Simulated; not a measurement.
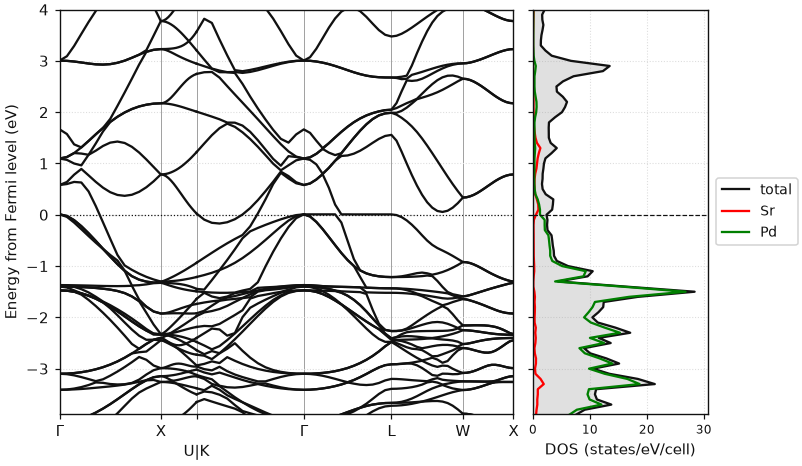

Band structure and density of states. Energies are counted from the Fermi level. The partial curves are projected on Löwdin-orthogonalised atomic shells; they sum to less than the total at higher energies, where shells without a projector contribute.

System: SrPd$_{2}$, space group Fd-3m (No. 227), 6 atoms in the cell.

```cif
data_structure
_symmetry_space_group_name_H-M 'P 1'
_symmetry_Int_Tables_number 1
_cell_length_a 5.6079
_cell_length_b 5.6079
_cell_length_c 5.6079
_cell_angle_alpha 60.000
_cell_angle_beta 60.000
_cell_angle_gamma 60.000
_cell_volume 124.70
loop_
_atom_site_label
_atom_site_type_symbol
_atom_site_fract_x
_atom_site_fract_y
_atom_site_fract_z
_atom_site_occupancy
Sr1 Sr 0.25000 0.25000 0.25000 1
Sr2 Sr 0.00000 0.00000 0.00000 1
Pd1 Pd 0.62500 0.12500 0.62500 1
Pd2 Pd 0.62500 0.62500 0.12500 1
Pd3 Pd 0.62500 0.62500 0.62500 1
Pd4 Pd 0.12500 0.62500 0.62500 1
```

Method: DFT LDA, scalar-relativistic, plane waves, PAW, no spin polarisation, 8×8×8 k mesh.

### Metal, semiconductor or insulator?

A metal: bands cross the Fermi level along this path.

### By band count a gap could open at this filling. What closes it?

The last band that the electron count would fill rises to 0.82 eV above the Fermi level between K and Γ, leaving holes there, and the next band dips to 0.17 eV below it between K and Γ, holding electrons: an overlap of 0.99 eV.

### Which states dominate at the Fermi level?

By projected weight, the states within 0.3 eV of the Fermi level are Pd (80 %) and Sr (20 %); the projections cover about 75 % of the total there.

The cell is at −8 GPa in this functional.

Timing: the LDA single point behind this (6 atoms in its input) took 2.1 min (wall time) on one thread of Intel Xeon at 2.5 GHz (Skylake/Cascade Lake), with a peak memory of 0.62 GiB. The command was `dft run input.yaml --threads 1 --pin off --max-ram 2560MiB --backend cpu --events-out ev --progress --plain --runs-dir out`. The host was shared with other jobs. The program was a development build.
